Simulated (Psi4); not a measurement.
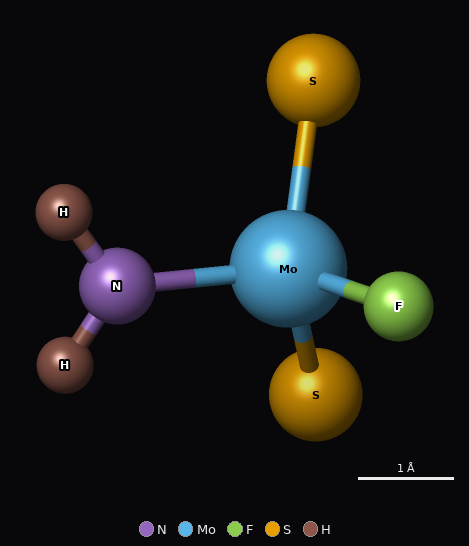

Figure 1. The structure (ball-and-stick view, seen at a tilt). Sticks mark near contacts. Bond lengths as drawn: F–Mo 1.85 Å, H–N 1.01 Å, Mo–N 1.90 Å and Mo–S 2.10 Å.

## MoNH2S2F: single-point calculation

- system: MoNH2S2F, SMILES [NH2][Mo]([F])(=[S])=[S]
- method: HF/def2-TZVP, RHF, core potentials def2 (Psi4 1.11)

The geometry comes from this level: PBE0-D4/def2-TZVP.

Output:
```
=> Loading Basis Set <=

    Name: DEF2-TZVP
    Role: ORBITAL
    Keyword: BASIS

    !!!  WARNING: ECP capability is in beta. Please check occupations closely.  !!!

         ---------------------------------------------------------
                                   SCF
                              RHF Reference
                        1 Threads,   1525 MiB Core
         ---------------------------------------------------------

  ==> Geometry <==

    Molecular point group: c1
    Full point group: C1

    Geometry (in Angstrom), charge = 0, multiplicity = 1:

       Center              X                  Y                   Z               Mass
    ------------   -----------------  -----------------  -----------------  -----------------
         N           -1.088220716163     1.470059824750     0.838354519004    14.003074004430
         MO          -0.015720716163     0.044559824750     0.189554519004    97.905404820000
         F            0.822879283837    -0.819340175250     1.588454519004    18.998403162730
         S           -1.277720716163    -1.279740175250    -0.834445480996    31.972071174400
         S            1.403479283837     0.866059824750    -1.116545480996    31.972071174400
         H           -2.079420716163     1.385259824750     1.011854519004     1.007825032230
         H           -0.774820716163     2.429259824750     0.874554519004     1.007825032230

  Running in c1 symmetry.

  Rotational constants: A =      0.07988  B =      0.06087  C =      0.05326 [cm^-1]
  Rotational constants: A =   2394.64395  B =   1824.72484  C =   1596.68903 [MHz]
  Nuclear repulsion =  335.625903239100523

  Charge       = 0
  Multiplicity = 1
  Electrons    = 64
  Nalpha       = 32
  Nbeta        = 32

  ==> Algorithm <==

  SCF Algorithm Type is DF.
  DIIS enabled.
  MOM disabled.
  Fractional occupation disabled.
  Guess Type is SAD.
  Energy threshold   = 1.00e-06
  Density threshold  = 1.00e-06
  Integral threshold = 1.00e-12

  ==> Primary Basis <==

  Basis Set: DEF2-TZVP
    Blend: DEF2-TZVP
    Number of shells: 70
    Number of basis functions: 188
    Number of Cartesian functions: 214
    Spherical Harmonics?: true
    Max angular momentum: 3

  Core potential: DEF2-TZVP
    Number of shells: 4
    Number of ECP primitives: 14
    Number of ECP core electrons: 28
    Max angular momentum: 3

   => Loading Basis Set <=

    Name: (DEF2-TZVP AUX)
    Role: JKFIT
    Keyword: DF_BASIS_SCF

  ==> Integral Setup <==

  DFHelper Memory: AOs need 0.189 GiB; user supplied 1.118 GiB.
  SCF_SUBTYPE=INCORE selected. In-core MEM_DF algorithm will be used.
  Using in-core AOs.

  ==> MemDFJK: Density-Fitted J/K Matrices <==

    J tasked:                   Yes
    K tasked:                   Yes
    wK tasked:                   No
    Memory [MiB]:              1144
    Algorithm:                 Core
    Schwarz Cutoff:           1E-12
    Mask sparsity (%):       5.4550
    Fitting Condition:        1E-10

   => Auxiliary Basis Set <=

  Basis Set: (DEF2-TZVP AUX)
    Blend: DEF2-UNIVERSAL-JKFIT
    Number of shells: 187
    Number of basis functions: 701
    Number of Cartesian functions: 920
    Spherical Harmonics?: true
    Max angular momentum: 6

  Minimum eigenvalue in the overlap matrix is 1.2585220091E-03.
  Reciprocal condition number of the overlap matrix is 1.9601000494E-04.
    Using symmetric orthogonalization.

  ==> Pre-Iterations <==

  SCF Guess: Superposition of Atomic Densities via on-the-fly atomic UHF (no occupation information).

   -------------------------
    Irrep   Nso     Nmo
   -------------------------
     A        188     188
   -------------------------
    Total     188     188
   -------------------------

  ==> Iterations <==

                           Total Energy        Delta E     RMS |[F,P]|

   @DF-RHF iter SAD: -1016.55372942525992   -1.01655e+03   0.00000e+00
   @DF-RHF iter   1: -1017.31871723210588   -7.64988e-01   5.65580e-03 ADIIS/DIIS
   @DF-RHF iter   2: -1016.48057773640880    8.38139e-01   9.88238e-03 ADIIS/DIIS
   @DF-RHF iter   3: -1017.78911104329325   -1.30853e+00   1.15620e-03 ADIIS/DIIS
   @DF-RHF iter   4: -1017.80882273274813   -1.97117e-02   3.98285e-04 ADIIS/DIIS
   @DF-RHF iter   5: -1017.81427157167059   -5.44884e-03   2.07371e-04 ADIIS/DIIS
   @DF-RHF iter   6: -1017.81673890300908   -2.46733e-03   1.05073e-04 ADIIS/DIIS
   @DF-RHF iter   7: -1017.81807239864747   -1.33350e-03   5.02798e-05 DIIS
   @DF-RHF iter   8: -1017.81847249500549   -4.00096e-04   2.50270e-05 DIIS
   @DF-RHF iter   9: -1017.81856218762800   -8.96926e-05   1.10503e-05 DIIS
   @DF-RHF iter  10: -1017.81857497125793   -1.27836e-05   5.11813e-06 DIIS
   @DF-RHF iter  11: -1017.81857847822539   -3.50697e-06   2.37351e-06 DIIS
   @DF-RHF iter  12: -1017.81857938798476   -9.09759e-07   1.15309e-06 DIIS
   @DF-RHF iter  13: -1017.81857960977572   -2.21791e-07   5.75056e-07 DIIS
  Energy and wave function converged.

  ==> Post-Iterations <==

    Orbital Energies [Eh]
    ---------------------

    Doubly Occupied:

       1A    -91.966358     2A    -91.966316     3A    -26.286789
       4A    -15.603588     5A     -8.972726     6A     -8.972693
       7A     -6.652772     8A     -6.652739     9A     -6.652202
      10A     -6.652169    11A     -6.651890    12A     -6.651856
      13A     -3.216885    14A     -2.056728    15A     -2.051679
      16A     -2.050368    17A     -1.546998    18A     -1.164742
      19A     -0.924118    20A     -0.908590    21A     -0.713744
      22A     -0.683359    23A     -0.660957    24A     -0.659686
      25A     -0.622855    26A     -0.491678    27A     -0.488847
      28A     -0.484692    29A     -0.429317    30A     -0.428081
      31A     -0.390135    32A     -0.364373

    Virtual:

      33A     -0.010202    34A      0.012909    35A      0.042262
      36A      0.061036    37A      0.067580    38A      0.084289
      39A      0.103409    40A      0.109104    41A      0.113619
      42A      0.194234    43A      0.202647    44A      0.307859
      45A      0.319316    46A      0.322265    47A      0.368095
      48A      0.375297    49A      0.377733    50A      0.382782
      51A      0.414613    52A      0.423933    53A      0.450039
      54A      0.454931    55A      0.467231    56A      0.469364
      57A      0.487552    58A      0.489055    59A      0.528323
      60A      0.558594    61A      0.572165    62A      0.578411
      63A      0.631357    64A      0.636462    65A      0.647729
      66A      0.652768    67A      0.680149    68A      0.688309
      69A      0.716053    70A      0.722975    71A      0.735368
      72A      0.777303    73A      0.832851    74A      0.840308
      75A      0.909132    76A      0.931031    77A      0.937013
      78A      1.078615    79A      1.082251    80A      1.211767
      81A      1.228498    82A      1.262029    83A      1.294098
      84A      1.322690    85A      1.368647    86A      1.436234
      87A      1.438557    88A      1.474740    89A      1.526194
      90A      1.563938    91A      1.566907    92A      1.583269
      93A      1.587179    94A      1.606396    95A      1.691820
      96A      1.697284    97A      1.757076    98A      1.768933
      99A      1.784477   100A      1.793481   101A      1.816279
     102A      1.828356   103A      1.833269   104A      1.868257
     105A      1.870714   106A      1.896904   107A      1.926876
     108A      1.930837   109A      1.941083   110A      1.944374
     111A      1.950152   112A      1.963720   113A      1.975483
     114A      1.988937   115A      2.023318   116A      2.024786
     117A      2.048682   118A      2.095982   119A      2.107967
     120A      2.121092   121A      2.136603   122A      2.144923
     123A      2.147190   124A      2.156692   125A      2.180566
     126A      2.199730   127A      2.202770   128A      2.227115
     129A      2.254717   130A      2.374811   131A      2.377953
     132A      2.452347   133A      2.457022   134A      2.464379
     135A      2.541540   136A      2.560101   137A      2.609740
     138A      2.640548   139A      2.735667   140A      2.738170
     141A      2.776468   142A      2.899500   143A      3.091448
     144A      3.208232   145A      3.378980   146A      3.538438
     147A      3.622848   148A      3.626217   149A      3.772779
     150A      3.772959   151A      4.110596   152A      4.367365
     153A      4.564467   154A      4.619484   155A      4.647273
     156A      4.668117   157A      4.786107   158A      5.043344
     159A      5.115184   160A      5.149314   161A      5.322932
     162A      5.518455   163A      5.661953   164A      6.081422
     165A      7.386016   166A      7.386513   167A      7.399936
     168A      7.400272   169A      7.418987   170A      7.419118
     171A      7.451186   172A      8.906183   173A      8.912222
     174A      9.019376   175A      9.019641   176A      9.408479
     177A      9.546126   178A      9.560029   179A      9.566972
     180A      9.583263   181A      9.889794   182A      9.935282
     183A     19.214433   184A     19.281508   185A     24.845122
     186A     32.987826   187A     58.824489   188A     85.765092

    Final Occupation by Irrep:
              A
    DOCC [    32 ]
    NA   [    32 ]
    NB   [    32 ]

  @DF-RHF Final Energy: -1017.81857960977572

   => Energetics <=

    Nuclear Repulsion Energy =            335.6259032391005235
    One-Electron Energy =               -2098.8489580195578128
    Two-Electron Energy =                 745.4044751706815077
    Total Energy =                      -1017.8185796097757247

Computation Completed

Properties will be evaluated at   0.000000,   0.000000,   0.000000 [a0]

Properties computed using the SCF density matrix

 Multipole Moments:

 ------------------------------------------------------------------------------------
     Multipole            Electronic (a.u.)      Nuclear  (a.u.)        Total (a.u.)
 ------------------------------------------------------------------------------------

 L = 1.  Multiply by 2.5417464519 to convert [e a0] to [Debye]
 Dipole X            :          1.5778985           -2.4071820           -0.8292834
 Dipole Y            :         -0.3156047            1.3905149            1.0749102
 Dipole Z            :         12.5957408          -12.3042162            0.2915246
 Magnitude           :                                                    1.3885710

 ------------------------------------------------------------------------------------

	total time  =          4 seconds =       0.07 minutes
```

Standard output:
```
hf energy: -1017.8185796098 Eh
```

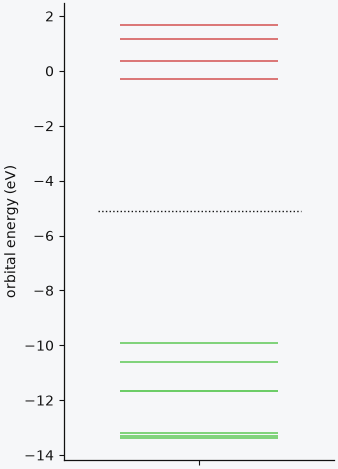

Figure 2. Orbital energies near the frontier; the dotted line parts filled from empty levels, and levels within 0.02 eV of each other stand side by side. Highest filled −9.92 eV, lowest empty −0.28 eV, 9.64 eV apart.

This output came from the following input.

Input file (calc.py):
```python
import psi4

psi4.set_memory('1600 MB')
psi4.set_num_threads(1)
psi4.core.set_output_file('run.log', False)

m = psi4.geometry("""
N     -0.649500     0.875200     0.467300
Mo     0.423000    -0.550300    -0.181500
F      1.261600    -1.414200     1.217400
S     -0.839000    -1.874600    -1.205500
S      1.842200     0.271200    -1.487600
H     -1.640700     0.790400     0.640800
H     -0.336100     1.834400     0.503500
symmetry c1
""")

psi4.set_options(dict(basis='def2-TZVP', reference='rhf', scf_type='df', guess='sad'))

E = psi4.energy("hf")
print(f'hf energy: {E:.10f} Eh')
```

Command:
```bash
python calc.py
```

Key numbers:

| quantity | value |
| --- | --- |
| outcome | converged |
| total energy | −1017.818580 hartree |
| basis functions | 188 |
| HOMO | −9.92 eV |
| LUMO | −0.28 eV |
| dipole moment | 3.53 D |
| hardware | 1 thread of Intel Xeon (Sapphire Rapids), 16 GiB of memory available, shared host |
| wall time | 5.1 s |
| peak memory | 0.44 GiB |
